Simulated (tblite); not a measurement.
## Run report: C$_{4}$H$_{8}$OSi, geometry relaxation

C$_{4}$H$_{8}$OSi, computed with GFN2-xTB geometry optimisation, gas phase (tblite 0.8.0).

It belongs to a series of runs on one base structure; here: H on Si replaced by COCH3.

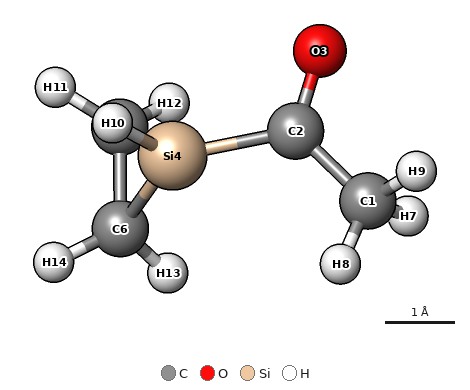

**Figure 1.** The starting structure (ball-and-stick view, seen at a tilt; atoms are numbered from 1 in the order of the input).

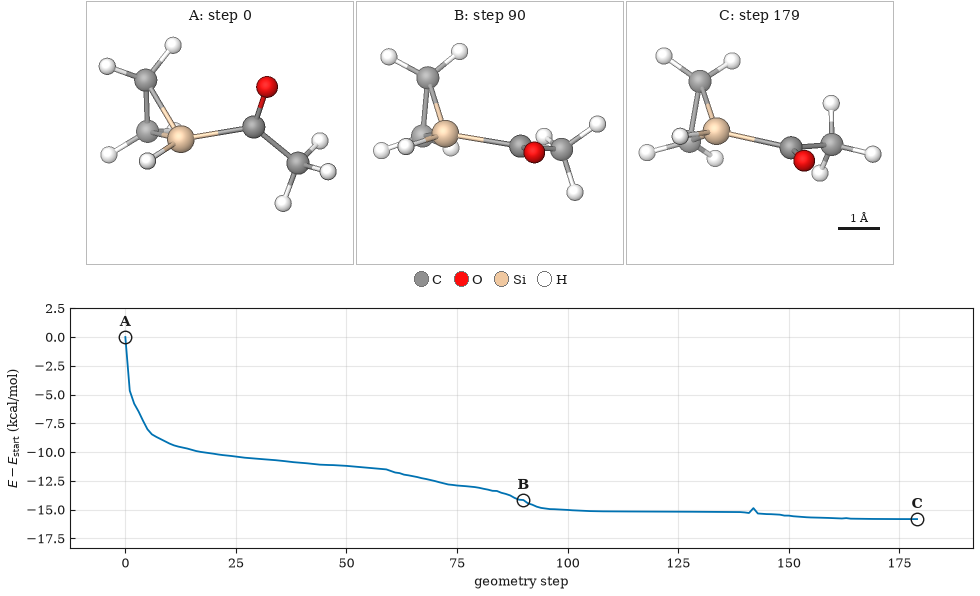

**Figure 2.** Frames of the relaxation (ball-and-stick view, seen at a tilt) above the curves, on which the letters mark them (steps are counted from 0).

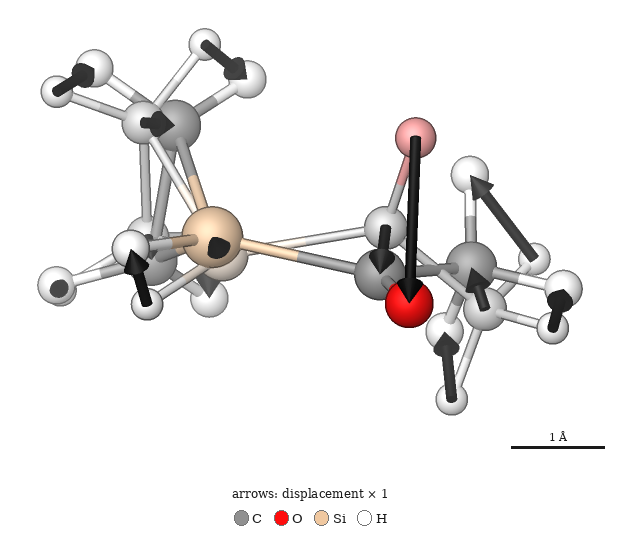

**Figure 3.** Start (faint) and end (solid) with the displacements as black arrows, at true length (ball-and-stick view, seen at a tilt). The two geometries are laid on each other by the best rigid fit. O3 moves most after the best rigid fit: 2.00 Å. Largest moves by element: O 2.00 Å, H 1.17 Å, C 0.66 Å, Si 0.38 Å. Among the contacts that change: C2–Si4 1.818 → 1.899 Å, Si4–H10 1.501 → 1.450 Å, C5–H12 1.125 → 1.081 Å, Si4–C6 1.850 → 1.893 Å. Among the angles that change: C5–Si4–H10 110.8° → 120.5°, C2–Si4–C5 112.5° → 118.5°, Si4–C5–H12 115.6° → 121.2°. After 179 geometry steps the energy has fallen by 15.8 kcal/mol. The largest force component goes from 2.3 to 0.006 eV/Å. (Atoms are counted from 1 in the order of the input.)

The input that produced these results follows, with the program's output.

The input
```
{"job": {"kind": "relax", "xc": "GFN2-xTB", "basis": "xTB"}, "charge": 0, "multiplicity": 1}
C      2.267700    -0.321000    -0.091000
C      1.207100     0.443400     0.634100
O      1.449700     1.604000     0.978500
Si    -0.414600    -0.242700     1.087900
C     -1.826500     0.752500     0.398300
C     -1.705400    -0.634900    -0.177500
H      2.370000     0.096000    -1.114200
H      2.095900    -1.405500    -0.106700
H      3.237500    -0.173600     0.423500
H     -0.674900    -0.619400     2.517500
H     -2.637700     1.005600     1.094100
H     -1.535900     1.608300    -0.271200
H     -1.370300    -0.715300    -1.231800
H     -2.463300    -1.397900     0.116400
```

The first line tells a small driver script what to run in tblite; the rest is the geometry in Å.

Launched with:
```bash
OMP_NUM_THREADS=1 python <driver script> task.json out
```

What the program printed
```
step      E/eV     max force
  0    -498.62558    3.091
  1    -498.82780    2.454
  2    -498.87659    1.129
  3    -498.90627    0.499
  4    -498.94096    0.442
  5    -498.97297    0.620
  6    -498.99207    0.364
  7    -499.00172    0.223
  8    -499.01019    0.266
  9    -499.01877    0.342
 10    -499.02698    0.283
 11    -499.03371    0.225
 12    -499.03838    0.183
 13    -499.04183    0.154
 14    -499.04565    0.171
 15    -499.05039    0.195
 16    -499.05501    0.180
 17    -499.05821    0.171
 18    -499.06043    0.119
 19    -499.06263    0.137
 20    -499.06524    0.154
 21    -499.06799    0.151
 22    -499.07022    0.107
 23    -499.07193    0.107
 24    -499.07371    0.123
 25    -499.07593    0.142
 26    -499.07825    0.141
 27    -499.08014    0.112
 28    -499.08159    0.104
 29    -499.08296    0.100
 30    -499.08431    0.108
 31    -499.08562    0.107
 32    -499.08688    0.103
 33    -499.08816    0.098
 34    -499.08955    0.118
 35    -499.09116    0.145
 36    -499.09303    0.150
 37    -499.09503    0.120
 38    -499.09692    0.162
 39    -499.09847    0.127
 40    -499.09971    0.099
 41    -499.10107    0.132
 42    -499.10287    0.163
 43    -499.10483    0.202
 44    -499.10636    0.119
 45    -499.10710    0.118
 46    -499.10764    0.122
 47    -499.10801    0.092
 48    -499.10885    0.065
 49    -499.10943    0.084
 50    -499.11089    0.122
 51    -499.11234    0.133
 52    -499.11388    0.098
 53    -499.11506    0.099
 54    -499.11642    0.111
 55    -499.11800    0.119
 56    -499.11954    0.112
 57    -499.12077    0.127
 58    -499.12217    0.110
 59    -499.12417    0.159
 60    -499.13019    0.315
 61    -499.13588    0.306
 62    -499.13820    0.337
 63    -499.14395    0.203
 64    -499.14651    0.129
 65    -499.14984    0.130
 66    -499.15306    0.206
 67    -499.15726    0.185
 68    -499.16042    0.198
 69    -499.16406    0.178
 70    -499.16812    0.178
 71    -499.17264    0.162
 72    -499.17663    0.181
 73    -499.18094    0.237
 74    -499.18265    0.217
 75    -499.18490    0.141
 76    -499.18610    0.191
 77    -499.18746    0.137
 78    -499.18905    0.127
 79    -499.19077    0.106
 80    -499.19352    0.110
 81    -499.19725    0.151
 82    -499.20049    0.163
 83    -499.20486    0.179
 84    -499.20541    0.582
 85    -499.21220    0.283
 86    -499.21653    0.161
 87    -499.22219    0.730
 88    -499.23161    0.272
 89    -499.23831    0.182
 90    -499.23962    0.745
 91    -499.25181    0.156
 92    -499.25718    0.178
 93    -499.26461    0.228
 94    -499.26928    0.137
 95    -499.27137    0.113
 96    -499.27380    0.104
 97    -499.27420    0.370
 98    -499.27527    0.171
 99    -499.27598    0.122
100    -499.27684    0.105
101    -499.27813    0.126
102    -499.27899    0.145
103    -499.27995    0.086
104    -499.28063    0.085
105    -499.28122    0.067
106    -499.28164    0.069
107    -499.28195    0.044
108    -499.28215    0.029
109    -499.28230    0.028
110    -499.28241    0.034
111    -499.28249    0.031
112    -499.28257    0.024
113    -499.28265    0.022
114    -499.28272    0.020
115    -499.28276    0.021
116    -499.28281    0.028
117    -499.28287    0.029
118    -499.28294    0.026
119    -499.28301    0.017
120    -499.28306    0.015
121    -499.28310    0.017
122    -499.28313    0.018
123    -499.28318    0.017
124    -499.28324    0.016
125    -499.28332    0.020
126    -499.28344    0.027
127    -499.28357    0.026
128    -499.28369    0.026
129    -499.28378    0.021
130    -499.28384    0.014
131    -499.28390    0.015
132    -499.28395    0.018
133    -499.28398    0.021
134    -499.28401    0.024
135    -499.28404    0.025
136    -499.28412    0.031
137    -499.28428    0.041
138    -499.28472    0.088
139    -499.28493    0.183
140    -499.28624    0.098
141    -499.28842    0.092
142    -499.27005    0.788
143    -499.29028    0.114
144    -499.29131    0.057
145    -499.29256    0.092
146    -499.29288    0.227
147    -499.29393    0.115
148    -499.29473    0.082
149    -499.29819    0.168
150    -499.29829    0.328
151    -499.30069    0.109
152    -499.30200    0.172
153    -499.30330    0.114
154    -499.30446    0.121
155    -499.30524    0.081
156    -499.30546    0.158
157    -499.30608    0.073
158    -499.30640    0.040
159    -499.30706    0.131
160    -499.30757    0.095
161    -499.30843    0.067
162    -499.30910    0.067
163    -499.30770    0.257
164    -499.30977    0.051
165    -499.31006    0.041
166    -499.31004    0.152
167    -499.31053    0.025
168    -499.31066    0.029
169    -499.31084    0.067
170    -499.31099    0.048
171    -499.31108    0.029
172    -499.31117    0.027
173    -499.31124    0.021
174    -499.31129    0.025
175    -499.31133    0.014
176    -499.31135    0.016
177    -499.31136    0.014
178    -499.31138    0.011
179    -499.31139    0.008
```

Trajectory as extended XYZ (Å, eV, eV/Å), 7 of the 180 frames kept, from step=0 to step=179
```
14
Properties=species:S:1:pos:R:3:forces:R:3 step=0 energy=-498.62558
C     2.2677   -0.3210   -0.0910    0.8030  -0.3910  -0.1830
C     1.2071    0.4434    0.6341    2.2950   2.0700   0.0500
O     1.4497    1.6040    0.9785   -0.3000  -1.1340  -0.2950
Si   -0.4146   -0.2427    1.0879   -1.2860  -0.8290   2.1870
C    -1.8265    0.7525    0.3983   -0.0800   1.9230  -0.0410
C    -1.7054   -0.6349   -0.1775   -0.5600  -1.5530  -0.9700
H     2.3700    0.0960   -1.1142   -0.0650  -0.3900   0.5560
H     2.0959   -1.4055   -0.1067   -0.2080   0.4050  -0.2340
H     3.2375   -0.1736    0.4235   -0.4080   0.1510  -0.3220
H    -0.6749   -0.6194    2.5175    0.3830   0.0400  -0.7570
H    -2.6377    1.0056    1.0941    0.1630  -0.2210  -0.7770
H    -1.5359    1.6083   -0.2712   -0.6790  -0.9360   0.6090
H    -1.3703   -0.7153   -1.2318   -0.5960   0.0260   0.7200
H    -2.4633   -1.3979    0.1164    0.5380   0.8390  -0.5430
14
Properties=species:S:1:pos:R:3:forces:R:3 step=30 energy=-499.08431
C     2.2535   -0.3483   -0.0587   -0.0210   0.0460   0.0450
C     1.3388    0.5662    0.7202    0.0030  -0.1070  -0.0140
O     1.7083    1.6461    1.1198    0.0510   0.0150  -0.0100
Si   -0.4205   -0.0729    1.1489    0.0020   0.0330   0.0480
C    -1.9100    0.7790    0.3851   -0.0130   0.0330   0.0000
C    -1.6257   -0.6286   -0.1834   -0.0630  -0.0080  -0.0460
H     2.2467   -0.0261   -1.1004   -0.0290  -0.0440   0.0310
H     1.9124   -1.3796   -0.0003    0.0610   0.0560  -0.0340
H     3.2723   -0.2542    0.3124    0.0170  -0.0170  -0.0470
H    -0.4488   -0.7260    2.4480   -0.0350   0.0370   0.0180
H    -2.8316    0.8944    0.9380    0.0160   0.0070  -0.0290
H    -1.7530    1.5935   -0.3113   -0.0540  -0.0020   0.0700
H    -1.3803   -0.6687   -1.2349    0.0550  -0.0230  -0.0050
H    -2.3627   -1.3754    0.0744    0.0100  -0.0270  -0.0260
14
Properties=species:S:1:pos:R:3:forces:R:3 step=60 energy=-499.13019
C     2.1613   -0.3501   -0.1191    0.0360  -0.0420  -0.1040
C     1.3816    0.5014    0.8409    0.0100   0.2880   0.1260
O     1.8807    1.4363    1.4309   -0.0340  -0.1800  -0.0760
Si   -0.4344    0.0012    1.2207   -0.1150   0.0820   0.0240
C    -1.9242    0.7631    0.3391    0.1400   0.0310   0.1550
C    -1.5001   -0.6099   -0.2087    0.0600  -0.0180  -0.0040
H     1.7697   -0.2136   -1.1287   -0.0070   0.0070   0.1040
H     2.0093   -1.3933    0.1557    0.1000   0.0110  -0.0620
H     3.2219   -0.0929   -0.1080   -0.1160  -0.0350   0.0110
H    -0.5558   -0.4357    2.6047   -0.0610  -0.0380  -0.0810
H    -2.8694    0.7821    0.8624    0.0050  -0.0100   0.0090
H    -1.8306    1.6108   -0.3222    0.0300   0.0080  -0.0820
H    -1.0954   -0.5926   -1.2093    0.0290  -0.0240  -0.1030
H    -2.2153   -1.4073   -0.1003   -0.0780  -0.0790   0.0830
14
Properties=species:S:1:pos:R:3:forces:R:3 step=90 energy=-499.23962
C     1.9785   -0.0682   -0.2692    0.1170  -0.0350   0.1400
C     1.3885    0.1580    1.1144    0.3570   0.0670   0.2420
O     2.0834    0.4337    2.0808   -0.3370  -0.1940  -0.6360
Si   -0.4869   -0.0305    1.3733   -0.0550   0.0460   0.1050
C    -1.6381    0.7805    0.1016   -0.0750  -0.1550  -0.0740
C    -1.5129   -0.7385   -0.0489    0.1020  -0.0980  -0.0130
H     1.2155   -0.1419   -1.0399   -0.0530   0.0430   0.1220
H     2.5430   -1.0137   -0.2582   -0.1240   0.3750   0.0660
H     2.6653    0.7460   -0.5242   -0.0580  -0.2290   0.1380
H    -0.9545   -0.1900    2.7473    0.1140   0.0480  -0.1620
H    -2.6217    1.1019    0.4226    0.1720   0.1140  -0.0190
H    -1.2393    1.4041   -0.6973   -0.1500  -0.2350   0.1570
H    -1.0360   -1.1112   -0.9463   -0.0550   0.0580   0.0160
H    -2.3855   -1.3305    0.2020    0.0440   0.1940  -0.0810
14
Properties=species:S:1:pos:R:3:forces:R:3 step=119 energy=-499.28301
C     1.9866    0.0338   -0.2657   -0.0010   0.0000   0.0000
C     1.3957    0.0414    1.1211   -0.0080  -0.0070  -0.0050
O     2.0943    0.0769    2.1125    0.0090   0.0080   0.0060
Si   -0.4856   -0.0161    1.3572    0.0050   0.0040  -0.0130
C    -1.6056    0.7352    0.0284    0.0010  -0.0120   0.0050
C    -1.5713   -0.7895    0.0126    0.0070  -0.0040  -0.0030
H     1.2204    0.0820   -1.0327    0.0010   0.0120   0.0040
H     2.5681   -0.8788   -0.3900   -0.0070  -0.0100  -0.0030
H     2.6747    0.8712   -0.3716   -0.0160  -0.0040   0.0040
H    -0.9201   -0.0361    2.7399    0.0000  -0.0020   0.0160
H    -2.5412    1.1794    0.3329    0.0000   0.0080   0.0000
H    -1.1916    1.2350   -0.8353   -0.0010   0.0060  -0.0110
H    -1.1410   -1.2530   -0.8638    0.0070  -0.0010   0.0060
H    -2.4841   -1.2821    0.3124    0.0020   0.0030  -0.0060
14
Properties=species:S:1:pos:R:3:forces:R:3 step=149 energy=-499.29819
C     1.9649    0.0359   -0.2646   -0.0680  -0.0010  -0.0660
C     1.3951    0.1319    1.1252   -0.0680  -0.0170  -0.0500
O     2.0978    0.2754    2.1016    0.0740   0.0240   0.0810
Si   -0.4797   -0.0166    1.3732   -0.0190   0.0000  -0.0340
C    -1.6087    0.7163    0.0419   -0.0380  -0.0140  -0.0050
C    -1.5171   -0.8063    0.0017   -0.0010  -0.0180  -0.0440
H     1.2686    0.4221   -1.0100    0.1140  -0.0430   0.1150
H     2.1393   -1.0220   -0.4668   -0.0190   0.0420  -0.0350
H     2.9189    0.5560   -0.3197   -0.0080  -0.0060  -0.0250
H    -0.9194   -0.0814    2.7535    0.0060   0.0140   0.0000
H    -2.5679    1.1106    0.3409   -0.0060   0.0380   0.0070
H    -1.2112    1.2487   -0.8115    0.0070  -0.0110   0.0260
H    -1.0617   -1.2373   -0.8784    0.0360  -0.0010   0.0050
H    -2.4194   -1.3337    0.2710   -0.0090  -0.0080   0.0250
14
Properties=species:S:1:pos:R:3:forces:R:3 step=179 energy=-499.31139
C     1.9605    0.0867   -0.2575   -0.0010   0.0010  -0.0030
C     1.3990    0.1292    1.1380   -0.0050  -0.0050  -0.0040
O     2.1032    0.2287    2.1197    0.0030   0.0010   0.0030
Si   -0.4820    0.0177    1.3720    0.0030   0.0050  -0.0030
C    -1.6043    0.6578   -0.0113    0.0020  -0.0030   0.0050
C    -1.5065   -0.8645    0.0477    0.0010  -0.0010   0.0000
H     1.5299    0.8943   -0.8458    0.0030  -0.0010   0.0060
H     1.6812   -0.8549   -0.7265    0.0030   0.0050   0.0050
H     3.0442    0.1804   -0.2387   -0.0050  -0.0010  -0.0050
H    -0.9273    0.0451    2.7516    0.0000   0.0000  -0.0010
H    -2.5644    1.0760    0.2511   -0.0020  -0.0020  -0.0010
H    -1.1940    1.1310   -0.8920    0.0020   0.0000  -0.0030
H    -1.0330   -1.3475   -0.7954   -0.0050   0.0030   0.0010
H    -2.4073   -1.3803    0.3448    0.0000  -0.0010  -0.0010
```

Summary

| quantity | value |
| --- | --- |
| outcome | converged |
| total energy | −499.3114 eV |
| hardware | 1 CPU thread, shared host |
| wall time | 1.6 s |
| peak memory | 0.18 GiB |

Hardware: one thread of Arm Neoverse N1. The machine was shared with other jobs.
